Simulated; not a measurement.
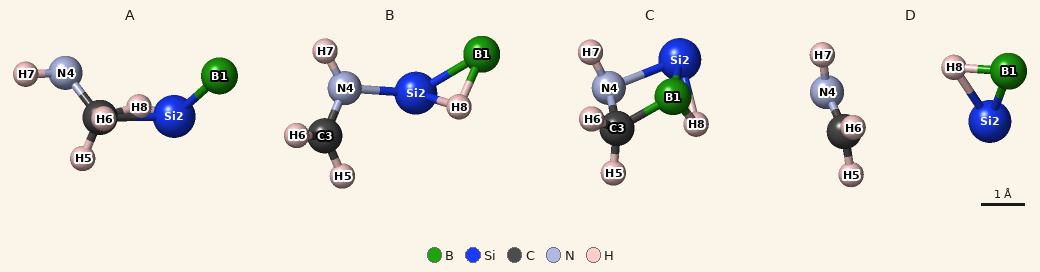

4 geometries from one relaxation of CH4BNSi, in shuffled order. Style: ball-and-stick. Shown face on.

It is one of the separated reactants of a reaction.

Level of theory: RKS PBE-D4/def2-SVP. (force threshold 0.03 eV/Å; at most 250 steps)

Put them in the order of the run, from the start to the converged end.

Answer. A, D, B, C. They are steps 0, 15, 26, 44, at +16.279 eV, +3.791 eV, +2.745 eV relative to the last. B1 moves most after the best rigid fit: 1.66 Å. By element the largest moves are B 1.66 Å, Si 1.55 Å, H 1.18 Å, N 0.66 Å, C 0.58 Å. Some distances before and after: B1–N4 3.783 → 1.753 Å, B1–C3 3.028 → 1.554 Å, C3–H8 1.060 → 2.346 Å, Si2–C3 1.916 → 2.954 Å. New bonds form, among them: B1–C3 (3.03 → 1.55 Å), Si2–N4 (2.79 → 2.00 Å). Bonds break, among them: C3–H8 (1.06 → 2.35 Å). Among the angles between lasting bonds that change: B1–Si2–H8 100.4° → 45.9°, H5–C3–H6 105.7° → 112.3°, C3–N4–H7 111.5° → 107.0°. Groups turn about C3–N4 by about 80°. After 44 geometry steps the energy has fallen by 16.279 eV. Largest force component: 41 eV/Å at the start, 0.02 eV/Å at the end. The run took 70 s on 2 threads of Arm Neoverse V1, with other jobs on the host.
